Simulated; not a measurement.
**Run report: C₂H₇AlO₂, molecular dynamics (part 1 of 3)**

The run: molecular dynamics of C₂H₇AlO₂, SMILES OC[CH](O)[AlH2]. Method and program: RKS PBE0/STO-3G.

It belongs to a series of runs on one base structure; here: dynamics from the last frame of an earlier run. Figures and captions count atoms from 1; the log counts them from 0 in places.

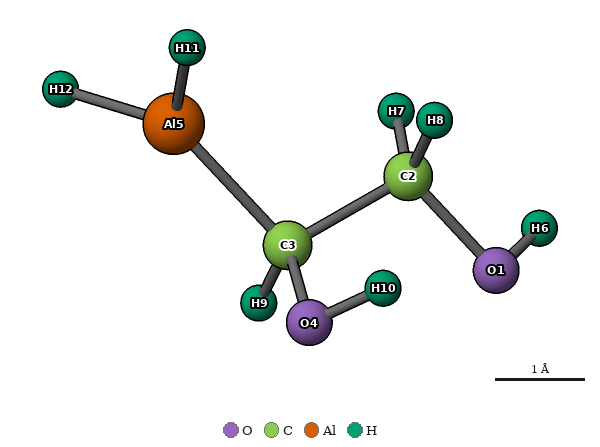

**Figure 1.** The structure as given in the input (ball-and-stick view, seen at a tilt; atoms are numbered from 1 in the order of the input). Sticks mark near contacts. Bond lengths as drawn: Al–C 1.93 Å, Al–H 1.51 to 1.53 Å, C–C 1.60 Å, C–H 1.09 to 1.17 Å, C–O 1.46 to 1.49 Å and H–O 1.00 Å.

## The input
```yaml
crystal:
  periodic: [false, false, false]
  atoms:
    - { symbol: O, position_ang: [-1.545992, -0.957439, 1.252686] }
    - { symbol: C, position_ang: [-0.789293, 0.15404, 0.618798] }
    - { symbol: C, position_ang: [0.552864, -0.515575, 0.052018] }
    - { symbol: O, position_ang: [0.178931, -1.540448, -0.921327] }
    - { symbol: Al, position_ang: [1.52861, 0.916961, -0.78846] }
    - { symbol: H, position_ang: [-1.920601, -0.449502, 2.0271] }
    - { symbol: H, position_ang: [-0.577061, 0.990716, 1.301518] }
    - { symbol: H, position_ang: [-1.360826, 0.631752, -0.287086] }
    - { symbol: H, position_ang: [1.124601, -1.027464, 0.821813] }
    - { symbol: H, position_ang: [-0.762687, -1.293415, -1.16191] }
    - { symbol: H, position_ang: [1.005519, 1.598885, -2.030396] }
    - { symbol: H, position_ang: [2.873681, 1.523478, -0.39889] }
basis:
  gaussian: { orbitals: STO-3G }
hamiltonian:
  xc: pbe0
md:
  timestep: 1.0
  n_steps: 400
  ensemble: nvt_nose_hoover
  temperature: 700.0
  initial_velocities: maxwell_boltzmann
  seed: 377984
```

Machine: 1 thread of Arm Neoverse V2, 24 GiB of memory available, shared host.

Command:
```bash
dft run input.yaml --threads 1 --pin off --max-ram 2048MiB --backend cpu --events-out ev --progress --plain --runs-dir out
```

## Log
```
Engine: dft, aarch64-unknown-linux-gnu
Functional definition: PBE0
  parameter a = 0.25
  parameter kappa = 0.804
  parameter beta = 0.06672455060314922
  exchange = (1 - a)*pbe_x(kappa = kappa, mu = beta*pi^2/3) + a*exact_x
  correlation = pbe_c(beta = beta)
527 factors; integrals over basis functions are off by at most 1.9e-5 eV
mean field evaluation 1: about -12703.2877 eV, gradient 2.7e1 eV
mean field evaluation 2: about -12703.4512 eV, gradient 2.8e1 eV
mean field evaluation 4: about -12705.7315 eV, gradient 5.8e-1 eV
mean field evaluation 8: about -12705.6999 eV, gradient 1.6e-2 eV
mean field -12705.69990341 eV, -466.9258592177 hartree, gradient 2.1e-5 eV, S^2 0.000000; 0 other end points of the search recorded, 0 dependent functions left out
the calculation of the forces begins
reference -12705.69992136 eV, -466.9258598773 hartree; 24, 24 occupied and 12, 12 virtual orbitals, 527 factors
md step     0: t =     0.00 fs  T =   700.0 K  F+E_penalty+E_count = -12705.69990341 eV  E_kin = 0.904820 eV  conserved = -12704.79508342 eV  (22 SCF iters)
these checks for a lower state are left out or cut short: starts, cluster_reference, orbital_swaps, neighbouring_geometries, increment
527 factors; integrals over basis functions are off by at most 1.8e-5 eV
mean field evaluation 16: about -12705.5371 eV, gradient 1.7e-2 eV
mean field -12705.50142680 eV, -466.9185653368 hartree, gradient 2.5e-5 eV, S^2 0.000000; 0 other end points of the search recorded, 0 dependent functions left out
the calculation of the forces begins
reference -12705.50144472 eV, -466.9185659951 hartree; 24, 24 occupied and 12, 12 virtual orbitals, 527 factors
md step     1: t =     1.00 fs  T =   559.2 K  F+E_penalty+E_count = -12705.50142680 eV  E_kin = 0.722883 eV  conserved = -12704.77854729 eV  (25 SCF iters)
[... from here on the SCF iterations and repeated set-up lines of each step are left out, up to the last step ...]
md step     2: t =     2.00 fs  T =   425.5 K  F+E_penalty+E_count = -12705.31783535 eV  E_kin = 0.550058 eV  conserved = -12704.76780843 eV  (26 SCF iters)
md step     3: t =     3.00 fs  T =   419.6 K  F+E_penalty+E_count = -12705.31324139 eV  E_kin = 0.542430 eV  conserved = -12704.77090715 eV  (26 SCF iters)
md step     4: t =     4.00 fs  T =   512.8 K  F+E_penalty+E_count = -12705.44435287 eV  E_kin = 0.662808 eV  conserved = -12704.78175983 eV  (26 SCF iters)
md step     5: t =     5.00 fs  T =   582.2 K  F+E_penalty+E_count = -12705.54451701 eV  E_kin = 0.752507 eV  conserved = -12704.79240159 eV  (26 SCF iters)
md step     6: t =     6.00 fs  T =   540.1 K  F+E_penalty+E_count = -12705.48076077 eV  E_kin = 0.698126 eV  conserved = -12704.78323471 eV  (25 SCF iters)
md step     7: t =     7.00 fs  T =   491.1 K  F+E_penalty+E_count = -12705.40296289 eV  E_kin = 0.634781 eV  conserved = -12704.76900441 eV  (25 SCF iters)
md step     8: t =     8.00 fs  T =   549.7 K  F+E_penalty+E_count = -12705.49427945 eV  E_kin = 0.710564 eV  conserved = -12704.78480072 eV  (25 SCF iters)
md step     9: t =     9.00 fs  T =   596.2 K  F+E_penalty+E_count = -12705.55987675 eV  E_kin = 0.770703 eV  conserved = -12704.79057999 eV  (26 SCF iters)
md step    10: t =    10.00 fs  T =   555.4 K  F+E_penalty+E_count = -12705.49625898 eV  E_kin = 0.717897 eV  conserved = -12704.78011591 eV  (25 SCF iters)
md step    11: t =    11.00 fs  T =   509.2 K  F+E_penalty+E_count = -12705.43112566 eV  E_kin = 0.658196 eV  conserved = -12704.77503288 eV  (25 SCF iters)
md step    12: t =    12.00 fs  T =   517.5 K  F+E_penalty+E_count = -12705.44288452 eV  E_kin = 0.668957 eV  conserved = -12704.77640398 eV  (26 SCF iters)
md step    13: t =    13.00 fs  T =   563.7 K  F+E_penalty+E_count = -12705.50803469 eV  E_kin = 0.728675 eV  conserved = -12704.78226524 eV  (26 SCF iters)
md step    14: t =    14.00 fs  T =   579.0 K  F+E_penalty+E_count = -12705.53369274 eV  E_kin = 0.748456 eV  conserved = -12704.78862588 eV  (26 SCF iters)
md step    15: t =    15.00 fs  T =   514.9 K  F+E_penalty+E_count = -12705.44346944 eV  E_kin = 0.665508 eV  conserved = -12704.78183914 eV  (25 SCF iters)
md step    16: t =    16.00 fs  T =   443.7 K  F+E_penalty+E_count = -12705.34340545 eV  E_kin = 0.573544 eV  conserved = -12704.77420171 eV  (26 SCF iters)
md step    17: t =    17.00 fs  T =   444.4 K  F+E_penalty+E_count = -12705.34751724 eV  E_kin = 0.574373 eV  conserved = -12704.77795405 eV  (23 SCF iters)
md step    18: t =    18.00 fs  T =   498.9 K  F+E_penalty+E_count = -12705.41867446 eV  E_kin = 0.644837 eV  conserved = -12704.77919156 eV  (26 SCF iters)
md step    19: t =    19.00 fs  T =   568.4 K  F+E_penalty+E_count = -12705.51403140 eV  E_kin = 0.734675 eV  conserved = -12704.78536593 eV  (26 SCF iters)
md step    20: t =    20.00 fs  T =   587.7 K  F+E_penalty+E_count = -12705.54016099 eV  E_kin = 0.759603 eV  conserved = -12704.78730802 eV  (26 SCF iters)
md step    21: t =    21.00 fs  T =   533.6 K  F+E_penalty+E_count = -12705.46316235 eV  E_kin = 0.689673 eV  conserved = -12704.78098419 eV  (27 SCF iters)
md step    22: t =    22.00 fs  T =   461.5 K  F+E_penalty+E_count = -12705.36513787 eV  E_kin = 0.596503 eV  conserved = -12704.77682177 eV  (26 SCF iters)
md step    23: t =    23.00 fs  T =   424.7 K  F+E_penalty+E_count = -12705.31474863 eV  E_kin = 0.549009 eV  conserved = -12704.77458370 eV  (26 SCF iters)
md step    24: t =    24.00 fs  T =   464.4 K  F+E_penalty+E_count = -12705.36188290 eV  E_kin = 0.600330 eV  conserved = -12704.77110202 eV  (25 SCF iters)
md step    25: t =    25.00 fs  T =   588.0 K  F+E_penalty+E_count = -12705.53566763 eV  E_kin = 0.760041 eV  conserved = -12704.78605651 eV  (26 SCF iters)
md step    26: t =    26.00 fs  T =   657.6 K  F+E_penalty+E_count = -12705.63370892 eV  E_kin = 0.850013 eV  conserved = -12704.79519752 eV  (27 SCF iters)
md step    27: t =    27.00 fs  T =   596.1 K  F+E_penalty+E_count = -12705.53712456 eV  E_kin = 0.770526 eV  conserved = -12704.77919452 eV  (26 SCF iters)
md step    28: t =    28.00 fs  T =   541.6 K  F+E_penalty+E_count = -12705.45727302 eV  E_kin = 0.700088 eV  conserved = -12704.77079751 eV  (27 SCF iters)
md step    29: t =    29.00 fs  T =   585.0 K  F+E_penalty+E_count = -12705.52024195 eV  E_kin = 0.756150 eV  conserved = -12704.77874586 eV  (26 SCF iters)
md step    30: t =    30.00 fs  T =   658.8 K  F+E_penalty+E_count = -12705.62028409 eV  E_kin = 0.851542 eV  conserved = -12704.78457415 eV  (26 SCF iters)
md step    31: t =    31.00 fs  T =   687.9 K  F+E_penalty+E_count = -12705.65643008 eV  E_kin = 0.889210 eV  conserved = -12704.78434253 eV  (26 SCF iters)
md step    32: t =    32.00 fs  T =   671.8 K  F+E_penalty+E_count = -12705.62745781 eV  E_kin = 0.868349 eV  conserved = -12704.77754282 eV  (26 SCF iters)
md step    33: t =    33.00 fs  T =   680.9 K  F+E_penalty+E_count = -12705.63341278 eV  E_kin = 0.880085 eV  conserved = -12704.77307661 eV  (25 SCF iters)
md step    34: t =    34.00 fs  T =   737.7 K  F+E_penalty+E_count = -12705.71914438 eV  E_kin = 0.953594 eV  conserved = -12704.78668628 eV  (26 SCF iters)
md step    35: t =    35.00 fs  T =   729.8 K  F+E_penalty+E_count = -12705.71134185 eV  E_kin = 0.943276 eV  conserved = -12704.79063382 eV  (23 SCF iters)
md step    36: t =    36.00 fs  T =   616.0 K  F+E_penalty+E_count = -12705.55307332 eV  E_kin = 0.796193 eV  conserved = -12704.78076124 eV  (26 SCF iters)
md step    37: t =    37.00 fs  T =   505.0 K  F+E_penalty+E_count = -12705.39718921 eV  E_kin = 0.652735 eV  conserved = -12704.76944877 eV  (26 SCF iters)
md step    38: t =    38.00 fs  T =   523.6 K  F+E_penalty+E_count = -12705.42024256 eV  E_kin = 0.676810 eV  conserved = -12704.76948785 eV  (26 SCF iters)
md step    39: t =    39.00 fs  T =   661.6 K  F+E_penalty+E_count = -12705.61404136 eV  E_kin = 0.855199 eV  conserved = -12704.78616040 eV  (26 SCF iters)
md step    40: t =    40.00 fs  T =   749.8 K  F+E_penalty+E_count = -12705.73571294 eV  E_kin = 0.969187 eV  conserved = -12704.79536490 eV  (26 SCF iters)
md step    41: t =    41.00 fs  T =   690.8 K  F+E_penalty+E_count = -12705.64452409 eV  E_kin = 0.892872 eV  conserved = -12704.78204001 eV  (25 SCF iters)
md step    42: t =    42.00 fs  T =   599.2 K  F+E_penalty+E_count = -12705.51249057 eV  E_kin = 0.774530 eV  conserved = -12704.76974425 eV  (25 SCF iters)
md step    43: t =    43.00 fs  T =   591.2 K  F+E_penalty+E_count = -12705.50689640 eV  E_kin = 0.764141 eV  conserved = -12704.77585262 eV  (25 SCF iters)
md step    44: t =    44.00 fs  T =   636.8 K  F+E_penalty+E_count = -12705.56717915 eV  E_kin = 0.823092 eV  conserved = -12704.77856774 eV  (25 SCF iters)
md step    45: t =    45.00 fs  T =   692.1 K  F+E_penalty+E_count = -12705.64091989 eV  E_kin = 0.894566 eV  conserved = -12704.78235417 eV  (25 SCF iters)
md step    46: t =    46.00 fs  T =   716.5 K  F+E_penalty+E_count = -12705.67445721 eV  E_kin = 0.926125 eV  conserved = -12704.78595262 eV  (26 SCF iters)
md step    47: t =    47.00 fs  T =   688.6 K  F+E_penalty+E_count = -12705.63171056 eV  E_kin = 0.890065 eV  conserved = -12704.78088590 eV  (26 SCF iters)
md step    48: t =    48.00 fs  T =   662.1 K  F+E_penalty+E_count = -12705.59133840 eV  E_kin = 0.855868 eV  conserved = -12704.77627856 eV  (26 SCF iters)
md step    49: t =    49.00 fs  T =   675.5 K  F+E_penalty+E_count = -12705.61368438 eV  E_kin = 0.873208 eV  conserved = -12704.78285277 eV  (26 SCF iters)
md step    50: t =    50.00 fs  T =   681.9 K  F+E_penalty+E_count = -12705.61876364 eV  E_kin = 0.881380 eV  conserved = -12704.78136556 eV  (26 SCF iters)
md step    51: t =    51.00 fs  T =   679.8 K  F+E_penalty+E_count = -12705.61111275 eV  E_kin = 0.878737 eV  conserved = -12704.77798020 eV  (25 SCF iters)
md step    52: t =    52.00 fs  T =   677.6 K  F+E_penalty+E_count = -12705.61358044 eV  E_kin = 0.875824 eV  conserved = -12704.78499122 eV  (25 SCF iters)
md step    53: t =    53.00 fs  T =   626.6 K  F+E_penalty+E_count = -12705.54213547 eV  E_kin = 0.809883 eV  conserved = -12704.78106787 eV  (23 SCF iters)
md step    54: t =    54.00 fs  T =   551.1 K  F+E_penalty+E_count = -12705.43814956 eV  E_kin = 0.712309 eV  conserved = -12704.77610713 eV  (25 SCF iters)
md step    55: t =    55.00 fs  T =   503.3 K  F+E_penalty+E_count = -12705.37487429 eV  E_kin = 0.650553 eV  conserved = -12704.77592296 eV  (26 SCF iters)
md step    56: t =    56.00 fs  T =   490.7 K  F+E_penalty+E_count = -12705.36001993 eV  E_kin = 0.634221 eV  conserved = -12704.77870047 eV  (26 SCF iters)
md step    57: t =    57.00 fs  T =   485.2 K  F+E_penalty+E_count = -12705.35510193 eV  E_kin = 0.627156 eV  conserved = -12704.78216927 eV  (26 SCF iters)
md step    58: t =    58.00 fs  T =   466.1 K  F+E_penalty+E_count = -12705.32457481 eV  E_kin = 0.602542 eV  conserved = -12704.77758911 eV  (25 SCF iters)
md step    59: t =    59.00 fs  T =   488.6 K  F+E_penalty+E_count = -12705.34580779 eV  E_kin = 0.631543 eV  conserved = -12704.77120762 eV  (25 SCF iters)
md step    60: t =    60.00 fs  T =   588.9 K  F+E_penalty+E_count = -12705.48835296 eV  E_kin = 0.761250 eV  conserved = -12704.78566022 eV  (25 SCF iters)
md step    61: t =    61.00 fs  T =   640.3 K  F+E_penalty+E_count = -12705.55873667 eV  E_kin = 0.827655 eV  conserved = -12704.79151760 eV  (25 SCF iters)
md step    62: t =    62.00 fs  T =   575.9 K  F+E_penalty+E_count = -12705.46068916 eV  E_kin = 0.744408 eV  conserved = -12704.77860220 eV  (25 SCF iters)
md step    63: t =    63.00 fs  T =   505.6 K  F+E_penalty+E_count = -12705.35924969 eV  E_kin = 0.653512 eV  conserved = -12704.76976948 eV  (26 SCF iters)
md step    64: t =    64.00 fs  T =   529.7 K  F+E_penalty+E_count = -12705.38943328 eV  E_kin = 0.684635 eV  conserved = -12704.77051466 eV  (26 SCF iters)
md step    65: t =    65.00 fs  T =   640.1 K  F+E_penalty+E_count = -12705.53989924 eV  E_kin = 0.827345 eV  conserved = -12704.78021919 eV  (27 SCF iters)
md step    66: t =    66.00 fs  T =   727.2 K  F+E_penalty+E_count = -12705.66253958 eV  E_kin = 0.940021 eV  conserved = -12704.79249116 eV  (27 SCF iters)
md step    67: t =    67.00 fs  T =   675.9 K  F+E_penalty+E_count = -12705.59030995 eV  E_kin = 0.873630 eV  conserved = -12704.78903313 eV  (27 SCF iters)
md step    68: t =    68.00 fs  T =   544.4 K  F+E_penalty+E_count = -12705.39855758 eV  E_kin = 0.703731 eV  conserved = -12704.76927002 eV  (26 SCF iters)
md step    69: t =    69.00 fs  T =   510.9 K  F+E_penalty+E_count = -12705.35665905 eV  E_kin = 0.660381 eV  conserved = -12704.77256977 eV  (26 SCF iters)
md step    70: t =    70.00 fs  T =   562.8 K  F+E_penalty+E_count = -12705.43416138 eV  E_kin = 0.727443 eV  conserved = -12704.78493808 eV  (26 SCF iters)
md step    71: t =    71.00 fs  T =   577.1 K  F+E_penalty+E_count = -12705.44918368 eV  E_kin = 0.745913 eV  conserved = -12704.78358126 eV  (23 SCF iters)
md step    72: t =    72.00 fs  T =   540.9 K  F+E_penalty+E_count = -12705.39425809 eV  E_kin = 0.699117 eV  conserved = -12704.77754174 eV  (26 SCF iters)
md step    73: t =    73.00 fs  T =   511.7 K  F+E_penalty+E_count = -12705.35107457 eV  E_kin = 0.661360 eV  conserved = -12704.77412805 eV  (27 SCF iters)
md step    74: t =    74.00 fs  T =   523.9 K  F+E_penalty+E_count = -12705.36814215 eV  E_kin = 0.677240 eV  conserved = -12704.77734450 eV  (26 SCF iters)
md step    75: t =    75.00 fs  T =   547.8 K  F+E_penalty+E_count = -12705.40172354 eV  E_kin = 0.708047 eV  conserved = -12704.78226859 eV  (25 SCF iters)
md step    76: t =    76.00 fs  T =   550.6 K  F+E_penalty+E_count = -12705.39775930 eV  E_kin = 0.711733 eV  conserved = -12704.77686751 eV  (25 SCF iters)
md step    77: t =    77.00 fs  T =   578.7 K  F+E_penalty+E_count = -12705.43191597 eV  E_kin = 0.748014 eV  conserved = -12704.77710340 eV  (25 SCF iters)
md step    78: t =    78.00 fs  T =   632.6 K  F+E_penalty+E_count = -12705.50624052 eV  E_kin = 0.817740 eV  conserved = -12704.78427795 eV  (25 SCF iters)
md step    79: t =    79.00 fs  T =   665.1 K  F+E_penalty+E_count = -12705.54069998 eV  E_kin = 0.859717 eV  conserved = -12704.77955716 eV  (25 SCF iters)
md step    80: t =    80.00 fs  T =   681.2 K  F+E_penalty+E_count = -12705.56378333 eV  E_kin = 0.880577 eV  conserved = -12704.78471118 eV  (25 SCF iters)
md step    81: t =    81.00 fs  T =   645.6 K  F+E_penalty+E_count = -12705.51218599 eV  E_kin = 0.834533 eV  conserved = -12704.78207469 eV  (25 SCF iters)
md step    82: t =    82.00 fs  T =   575.4 K  F+E_penalty+E_count = -12705.41005780 eV  E_kin = 0.743719 eV  conserved = -12704.77347670 eV  (25 SCF iters)
md step    83: t =    83.00 fs  T =   543.9 K  F+E_penalty+E_count = -12705.36677327 eV  E_kin = 0.703033 eV  conserved = -12704.77341159 eV  (24 SCF iters)
md step    84: t =    84.00 fs  T =   561.0 K  F+E_penalty+E_count = -12705.38933052 eV  E_kin = 0.725104 eV  conserved = -12704.77644880 eV  (25 SCF iters)
md step    85: t =    85.00 fs  T =   615.5 K  F+E_penalty+E_count = -12705.45215033 eV  E_kin = 0.795544 eV  conserved = -12704.77159439 eV  (25 SCF iters)
md step    86: t =    86.00 fs  T =   725.8 K  F+E_penalty+E_count = -12705.60227198 eV  E_kin = 0.938171 eV  conserved = -12704.78228580 eV  (25 SCF iters)
md step    87: t =    87.00 fs  T =   783.6 K  F+E_penalty+E_count = -12705.68755573 eV  E_kin = 1.012837 eV  conserved = -12704.79652291 eV  (25 SCF iters)
md step    88: t =    88.00 fs  T =   674.9 K  F+E_penalty+E_count = -12705.52888329 eV  E_kin = 0.872419 eV  conserved = -12704.78177652 eV  (25 SCF iters)
md step    89: t =    89.00 fs  T =   536.0 K  F+E_penalty+E_count = -12705.32940806 eV  E_kin = 0.692884 eV  conserved = -12704.76477578 eV  (25 SCF iters)
md step    90: t =    90.00 fs  T =   528.0 K  F+E_penalty+E_count = -12705.32394305 eV  E_kin = 0.682515 eV  conserved = -12704.77231398 eV  (23 SCF iters)
md step    91: t =    91.00 fs  T =   598.8 K  F+E_penalty+E_count = -12705.42197111 eV  E_kin = 0.774057 eV  conserved = -12704.78164550 eV  (25 SCF iters)
md step    92: t =    92.00 fs  T =   631.8 K  F+E_penalty+E_count = -12705.46577636 eV  E_kin = 0.816681 eV  conserved = -12704.78598319 eV  (26 SCF iters)
md step    93: t =    93.00 fs  T =   573.7 K  F+E_penalty+E_count = -12705.38265147 eV  E_kin = 0.741557 eV  conserved = -12704.78111487 eV  (26 SCF iters)
md step    94: t =    94.00 fs  T =   492.1 K  F+E_penalty+E_count = -12705.25935919 eV  E_kin = 0.636103 eV  conserved = -12704.76609407 eV  (25 SCF iters)
md step    95: t =    95.00 fs  T =   519.0 K  F+E_penalty+E_count = -12705.29576563 eV  E_kin = 0.670797 eV  conserved = -12704.77053725 eV  (25 SCF iters)
md step    96: t =    96.00 fs  T =   623.3 K  F+E_penalty+E_count = -12705.43955079 eV  E_kin = 0.805655 eV  conserved = -12704.78261174 eV  (25 SCF iters)
md step    97: t =    97.00 fs  T =   676.5 K  F+E_penalty+E_count = -12705.50848161 eV  E_kin = 0.874451 eV  conserved = -12704.78637614 eV  (25 SCF iters)
md step    98: t =    98.00 fs  T =   643.2 K  F+E_penalty+E_count = -12705.45138835 eV  E_kin = 0.831382 eV  conserved = -12704.77607461 eV  (25 SCF iters)
md step    99: t =    99.00 fs  T =   635.4 K  F+E_penalty+E_count = -12705.42729384 eV  E_kin = 0.821380 eV  conserved = -12704.76563179 eV  (26 SCF iters)
md step   100: t =   100.00 fs  T =   732.0 K  F+E_penalty+E_count = -12705.56496381 eV  E_kin = 0.946220 eV  conserved = -12704.78240884 eV  (26 SCF iters)
md step   101: t =   101.00 fs  T =   783.3 K  F+E_penalty+E_count = -12705.63961379 eV  E_kin = 1.012461 eV  conserved = -12704.79521937 eV  (26 SCF iters)
md step   102: t =   102.00 fs  T =   659.1 K  F+E_penalty+E_count = -12705.46280606 eV  E_kin = 0.852003 eV  conserved = -12704.78307754 eV  (26 SCF iters)
md step   103: t =   103.00 fs  T =   484.7 K  F+E_penalty+E_count = -12705.21230038 eV  E_kin = 0.626474 eV  conserved = -12704.76147347 eV  (26 SCF iters)
md step   104: t =   104.00 fs  T =   463.3 K  F+E_penalty+E_count = -12705.18630091 eV  E_kin = 0.598852 eV  conserved = -12704.76594868 eV  (25 SCF iters)
md step   105: t =   105.00 fs  T =   575.4 K  F+E_penalty+E_count = -12705.34086189 eV  E_kin = 0.743732 eV  conserved = -12704.77882439 eV  (26 SCF iters)
md step   106: t =   106.00 fs  T =   672.9 K  F+E_penalty+E_count = -12705.47102728 eV  E_kin = 0.869780 eV  conserved = -12704.78684152 eV  (26 SCF iters)
md step   107: t =   107.00 fs  T =   654.6 K  F+E_penalty+E_count = -12705.44313069 eV  E_kin = 0.846074 eV  conserved = -12704.78684027 eV  (26 SCF iters)
md step   108: t =   108.00 fs  T =   543.7 K  F+E_penalty+E_count = -12705.27882344 eV  E_kin = 0.702816 eV  conserved = -12704.76961592 eV  (23 SCF iters)
md step   109: t =   109.00 fs  T =   518.1 K  F+E_penalty+E_count = -12705.23410862 eV  E_kin = 0.669660 eV  conserved = -12704.76150202 eV  (25 SCF iters)
```

Run time: the PBE0/STO-3G dynamics run behind this (12 atoms in its input) took 13 min (wall time) on one thread of Arm Neoverse V2. The machine was shared, and the program was a development build.
